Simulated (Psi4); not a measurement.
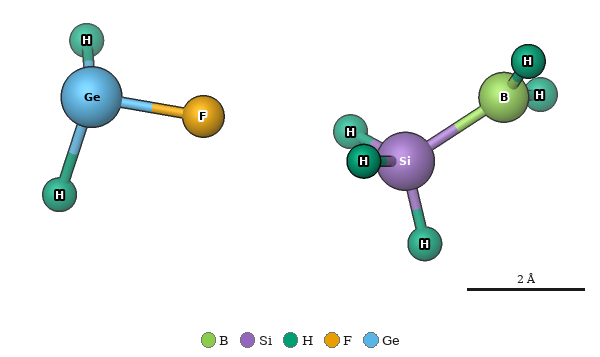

*The input geometry (ball-and-stick view, seen at a tilt). Sticks mark near contacts.*

**Run report: GeBSiH7F (charge −1), interaction calculation (part 1 of 2)**

- system: GeBSiH7F, charge −1, SMILES B[SiH3].[F][GeH2-]
- method: SAPT0-D3BJ/aug-cc-pVDZ, RHF (Psi4 1.11)

## Input (run.py)
```python
import psi4

psi4.set_memory('1600 MB')
psi4.set_num_threads(1)
psi4.set_output_file('bfgeh7si.out', False)

molecule = psi4.geometry("""
0 1
B     -0.051940    -1.179300     0.210840
Si     0.080360     0.795000    -0.141960
H     -1.134740    -1.680900     0.296640
H      0.897660    -1.892800     0.341940
H     -0.624740     1.103100    -1.420660
H     -0.632340     1.526400     0.946140
H      1.465760     1.328500    -0.232960
--
-1 1
F      1.332280     2.764930    -2.840570
Ge     1.751470     3.916070    -4.348250
H      0.368150     3.277610    -5.563650
H      0.684960     5.453590    -3.811060
symmetry c1
no_reorient
no_com
""")

psi4.set_options({
    'basis': 'aug-cc-pVDZ',
    'reference': 'rhf',
    'scf_type': 'df',
    'freeze_core': 'true',
    'df_basis_scf': 'def2-universal-jkfit',
})

e_tot, wfn = psi4.energy('sapt0-d3bj', molecule=molecule, return_wfn=True)
print('E =', round(e_tot, 9))
for k, v in sorted(psi4.core.scalar_variables().items()):
    print(f'{k:45s} {v:18.10f}')
```

Run on 1 thread of Intel Xeon @ 2.90GHz (Ice Lake), 64 GiB of memory available, shared host.

Run as:
```bash
python run.py
```

## Log
```
Psi4 1.11 release

   => Loading Basis Set <=

    Name: AUG-CC-PVDZ
    Role: ORBITAL
    Keyword: BASIS

   => Loading Basis Set <=

    Name: AUG-CC-PVDZ
    Role: ORBITAL
    Keyword: BASIS

  //>>>>>>>>>>>>>>>>>>>>>>>>>>>>>>>>>>>//
  //              Dimer HF             //
  //<<<<<<<<<<<<<<<<<<<<<<<<<<<<<<<<<<<//

   => Loading Basis Set <=

    Name: AUG-CC-PVDZ
    Role: ORBITAL
    Keyword: BASIS

         ---------------------------------------------------------
                                   SCF
                              RHF Reference
                        1 Threads,   1525 MiB Core
         ---------------------------------------------------------

  ==> Geometry <==

    Molecular point group: c1
    Full point group: C1

    Geometry (in Angstrom), charge = -1, multiplicity = 1:

       Center              X                  Y                   Z               Mass
    ------------   -----------------  -----------------  -----------------  -----------------
         B           -0.051940000000    -1.179300000000     0.210840000000    11.009305360000
         SI           0.080360000000     0.795000000000    -0.141960000000    27.976926534650
         H           -1.134740000000    -1.680900000000     0.296640000000     1.007825032230
         H            0.897660000000    -1.892800000000     0.341940000000     1.007825032230
         H           -0.624740000000     1.103100000000    -1.420660000000     1.007825032230
         H           -0.632340000000     1.526400000000     0.946140000000     1.007825032230
         H            1.465760000000     1.328500000000    -0.232960000000     1.007825032230
         F            1.332280000000     2.764930000000    -2.840570000000    18.998403162730
         GE           1.751470000000     3.916070000000    -4.348250000000    73.921177761000
         H            0.368150000000     3.277610000000    -5.563650000000     1.007825032230
         H            0.684960000000     5.453590000000    -3.811060000000     1.007825032230

  Running in c1 symmetry.

  Rotational constants: A =      0.50828  B =      0.00526  C =      0.00523 [cm^-1]
  Rotational constants: A =  15237.92048  B =    157.55023  C =    156.81097 [MHz]
  Nuclear repulsion =  249.354175218069628

  Charge       = -1
  Multiplicity = 1
  Electrons    = 68
  Nalpha       = 34
  Nbeta        = 34

  ==> Algorithm <==

  SCF Algorithm Type is DF.
  DIIS enabled.
  MOM disabled.
  Fractional occupation disabled.
  Guess Type is SAD.
  Energy threshold   = 1.00e-08
  Density threshold  = 1.00e-08
  Integral threshold = 1.00e-12

  ==> Primary Basis <==

  Basis Set: AUG-CC-PVDZ
    Blend: AUG-CC-PVDZ
    Number of shells: 78
    Number of basis functions: 172
    Number of Cartesian functions: 181
    Spherical Harmonics?: true
    Max angular momentum: 2

   => Loading Basis Set <=

    Name: DEF2-UNIVERSAL-JKFIT
    Role: JKFIT
    Keyword: DF_BASIS_SCF

  ==> Integral Setup <==

  DFHelper Memory: AOs need 0.151 GiB; user supplied 1.118 GiB.
  SCF_SUBTYPE=INCORE selected. In-core MEM_DF algorithm will be used.
  Using in-core AOs.

  ==> MemDFJK: Density-Fitted J/K Matrices <==

    J tasked:                   Yes
    K tasked:                   Yes
    wK tasked:                   No
    Memory [MiB]:              1144
    Algorithm:                 Core
    Schwarz Cutoff:           1E-12
    Mask sparsity (%):       5.0838
    Fitting Condition:        1E-10

   => Auxiliary Basis Set <=

  Basis Set: DEF2-UNIVERSAL-JKFIT
    Blend: DEF2-UNIVERSAL-JKFIT
    Number of shells: 190
    Number of basis functions: 672
    Number of Cartesian functions: 848
    Spherical Harmonics?: true
    Max angular momentum: 5

  Minimum eigenvalue in the overlap matrix is 1.1812501551E-04.
  Reciprocal condition number of the overlap matrix is 1.2439517242E-05.
    Using symmetric orthogonalization.

  ==> Pre-Iterations <==

  SCF Guess: Superposition of Atomic Densities via on-the-fly atomic UHF (no occupation information).

   -------------------------
    Irrep   Nso     Nmo
   -------------------------
     A        172     172
   -------------------------
    Total     172     172
   -------------------------

  ==> Iterations <==

                           Total Energy        Delta E     RMS |[F,P]|

   @DF-RHF iter SAD: -2486.29844874667378   -2.48630e+03   0.00000e+00
   @DF-RHF iter   1: -2491.54882641965924   -5.25038e+00   6.83646e-03 DIIS/ADIIS
   @DF-RHF iter   2: -2492.27947880127476   -7.30652e-01   3.04642e-03 DIIS/ADIIS
   @DF-RHF iter   3: -2492.42341360208366   -1.43935e-01   3.45452e-04 DIIS/ADIIS
   @DF-RHF iter   4: -2492.42819576583133   -4.78216e-03   1.54126e-04 DIIS/ADIIS
   @DF-RHF iter   5: -2492.42879654904800   -6.00783e-04   5.71953e-05 DIIS
   @DF-RHF iter   6: -2492.42892580207081   -1.29253e-04   1.20853e-05 DIIS
   @DF-RHF iter   7: -2492.42893618718608   -1.03851e-05   2.51613e-06 DIIS
   @DF-RHF iter   8: -2492.42893655993385   -3.72748e-07   5.93951e-07 DIIS
   @DF-RHF iter   9: -2492.42893658032017   -2.03863e-08   1.58535e-07 DIIS
   @DF-RHF iter  10: -2492.42893658219418   -1.87401e-09   4.93316e-08 DIIS
   @DF-RHF iter  11: -2492.42893658242565   -2.31466e-10   1.51172e-08 DIIS
   @DF-RHF iter  12: -2492.42893658244930   -2.36469e-11   5.21419e-09 DIIS
  Energy and wave function converged.

  ==> Post-Iterations <==

    Orbital Energies [Eh]
    ---------------------

    Doubly Occupied:

       1A   -405.120675     2A    -68.659653     3A    -52.017543
       4A    -46.106090     5A    -46.105871     6A    -46.105434
       7A    -26.040876     8A     -7.530570     9A     -7.030626
      10A     -6.009447    11A     -5.003670    12A     -5.002444
      13A     -4.999958    14A     -4.115655    15A     -4.115273
      16A     -4.115105    17A     -1.474155    18A     -1.470014
      19A     -1.467070    20A     -1.465506    21A     -1.463853
      22A     -1.292225    23A     -0.649308    24A     -0.556896
      25A     -0.476905    26A     -0.421390    27A     -0.388968
      28A     -0.386895    29A     -0.366483    30A     -0.353188
      31A     -0.330872    32A     -0.315822    33A     -0.191035
      34A     -0.121896

    Virtual:

      35A      0.101939    36A      0.109386    37A      0.120817
      38A      0.129589    39A      0.151307    40A      0.154293
      41A      0.157913    42A      0.166706    43A      0.177571
      44A      0.185073    45A      0.187752    46A      0.197034
      47A      0.204526    48A      0.207897    49A      0.215045
      50A      0.218366    51A      0.220009    52A      0.235401
      53A      0.271326    54A      0.291059    55A      0.295877
      56A      0.312298    57A      0.318780    58A      0.320593
      59A      0.325353    60A      0.334981    61A      0.356318
      62A      0.357577    63A      0.372847    64A      0.379729
      65A      0.382732    66A      0.414915    67A      0.416575
      68A      0.426202    69A      0.427186    70A      0.438584
      71A      0.464918    72A      0.480279    73A      0.491149
      74A      0.496882    75A      0.497067    76A      0.502629
      77A      0.515284    78A      0.525144    79A      0.538759
      80A      0.541593    81A      0.552283    82A      0.561049
      83A      0.581834    84A      0.583670    85A      0.597855
      86A      0.600599    87A      0.604105    88A      0.613517
      89A      0.627021    90A      0.650100    91A      0.653591
      92A      0.663464    93A      0.665917    94A      0.674344
      95A      0.682115    96A      0.688088    97A      0.712866
      98A      0.728624    99A      0.739709   100A      0.750067
     101A      0.757876   102A      0.771023   103A      0.775688
     104A      0.795632   105A      0.813768   106A      0.828597
     107A      0.867451   108A      0.878426   109A      0.880772
     110A      0.897362   111A      0.904745   112A      0.931873
     113A      0.937287   114A      0.950551   115A      0.956511
     116A      0.960451   117A      1.021273   118A      1.070000
     119A      1.112200   120A      1.114458   121A      1.124426
     122A      1.135961   123A      1.142867   124A      1.191614
     125A      1.239141   126A      1.249044   127A      1.282524
     128A      1.347780   129A      1.362187   130A      1.373827
     131A      1.413217   132A      1.435164   133A      1.532080
     134A      1.559565   135A      1.615903   136A      1.630537
     137A      1.653048   138A      1.731925   139A      1.743643
     140A      1.773579   141A      1.823580   142A      1.928349
     143A      1.932057   144A      1.997913   145A      2.008723
     146A      2.047051   147A      2.076746   148A      2.086707
     149A      2.128597   150A      2.134447   151A      2.141429
     152A      2.142960   153A      2.168783   154A      2.182048
     155A      2.205382   156A      2.232503   157A      2.262763
     158A      2.293295   159A      2.313156   160A      2.332085
     161A      2.404512   162A      2.436783   163A      2.465770
     164A      2.528771   165A      2.708290   166A      2.739072
     167A      2.949034   168A      5.136414   169A      5.149029
     170A      5.222301   171A      5.232374   172A      5.398314

    Final Occupation by Irrep:
              A
    DOCC [    34 ]
    NA   [    34 ]
    NB   [    34 ]

  @DF-RHF Final Energy: -2492.42893658244930

   => Energetics <=

    Nuclear Repulsion Energy =            249.3541752180696278
    One-Electron Energy =               -3981.0234849380485684
    Two-Electron Energy =                1239.2403731375295592
    Total Energy =                      -2492.4289365824497509

Computation Completed

Properties will be evaluated at   0.000000,   0.000000,   0.000000 [a0]

Properties computed using the SCF density matrix

 Multipole Moments:

 ------------------------------------------------------------------------------------
     Multipole            Electronic (a.u.)      Nuclear  (a.u.)        Total (a.u.)
 ------------------------------------------------------------------------------------

 L = 1.  Multiply by 2.5417464519 to convert [e a0] to [Debye]
 Dipole X            :       -134.0429137          132.1440315           -1.8988822
 Dipole Y            :       -317.7458066          310.9499175           -6.7958891
 Dipole Z            :        337.9908521         -330.8645506            7.1263015
 Magnitude           :                                                   10.0286607

 ------------------------------------------------------------------------------------

	total time  =          5 seconds =       0.08 minutes

  //>>>>>>>>>>>>>>>>>>>>>>>>>>>>>>>>>>>//
  //            Monomer A HF           //
  //<<<<<<<<<<<<<<<<<<<<<<<<<<<<<<<<<<<//

  ==> Geometry <==

    Molecular point group: c1
    Full point group: C1

    Geometry (in Angstrom), charge = 0, multiplicity = 1:

       Center              X                  Y                   Z               Mass
    ------------   -----------------  -----------------  -----------------  -----------------
         B           -0.051940000000    -1.179300000000     0.210840000000    11.009305360000
         SI           0.080360000000     0.795000000000    -0.141960000000    27.976926534650
         H           -1.134740000000    -1.680900000000     0.296640000000     1.007825032230
         H            0.897660000000    -1.892800000000     0.341940000000     1.007825032230
         H           -0.624740000000     1.103100000000    -1.420660000000     1.007825032230
         H           -0.632340000000     1.526400000000     0.946140000000     1.007825032230
         H            1.465760000000     1.328500000000    -0.232960000000     1.007825032230
      Gh(F)           1.332280000000     2.764930000000    -2.840570000000    18.998403162730
      Gh(GE)          1.751470000000     3.916070000000    -4.348250000000    73.921177761000
      Gh(H)           0.368150000000     3.277610000000    -5.563650000000     1.007825032230
      Gh(H)           0.684960000000     5.453590000000    -3.811060000000     1.007825032230

  Running in c1 symmetry.

  Rotational constants: A =      0.50828  B =      0.00526  C =      0.00523 [cm^-1]
  Rotational constants: A =  15237.92048  B =    157.55023  C =    156.81097 [MHz]
  Nuclear repulsion =   47.564448936710974

  Charge       = 0
  Multiplicity = 1
  Electrons    = 24
  Nalpha       = 12
  Nbeta        = 12

  ==> Iterations <==

                           Total Energy        Delta E     RMS |[F,P]|

   @DF-RHF iter SAD:  -315.62702671569872   -3.15627e+02   0.00000e+00
   @DF-RHF iter   1:  -316.43418976115032   -8.07163e-01   1.01541e-03 DIIS/ADIIS
   @DF-RHF iter   2:  -316.47601137363876   -4.18216e-02   3.25592e-04 DIIS/ADIIS
   @DF-RHF iter   3:  -316.48077404668925   -4.76267e-03   1.07285e-04 DIIS/ADIIS
   @DF-RHF iter   4:  -316.48151432022797   -7.40274e-04   1.66330e-05 DIIS
   @DF-RHF iter   5:  -316.48153271855819   -1.83983e-05   3.54542e-06 DIIS
   @DF-RHF iter   6:  -316.48153349605661   -7.77498e-07   6.55900e-07 DIIS
   @DF-RHF iter   7:  -316.48153352088144   -2.48248e-08   1.27086e-07 DIIS
   @DF-RHF iter   8:  -316.48153352172267   -8.41226e-10   2.20288e-08 DIIS
   @DF-RHF iter   9:  -316.48153352174950   -2.68301e-11   4.36317e-09 DIIS
  Energy and wave function converged.

  ==> Post-Iterations <==

    Final Occupation by Irrep:
              A
    DOCC [    12 ]
    NA   [    12 ]
    NB   [    12 ]

  @DF-RHF Final Energy:  -316.48153352174950

   => Energetics <=

    Nuclear Repulsion Energy =             47.5644489367109742
    One-Electron Energy =                -531.1624581882972507
    Two-Electron Energy =                 167.1164757298368215
    Total Energy =                       -316.4815335217494976

Computation Completed

Properties will be evaluated at   0.000000,   0.000000,   0.000000 [a0]

Properties computed using the SCF density matrix

 Multipole Moments:

 ------------------------------------------------------------------------------------
     Multipole            Electronic (a.u.)      Nuclear  (a.u.)        Total (a.u.)
 ------------------------------------------------------------------------------------
```

Cost: the Psi4 run behind this (11 atoms in its input) took 20 s of wall time on one thread of Intel Xeon Platinum 8375C (Ice Lake). The machine was shared with other jobs.
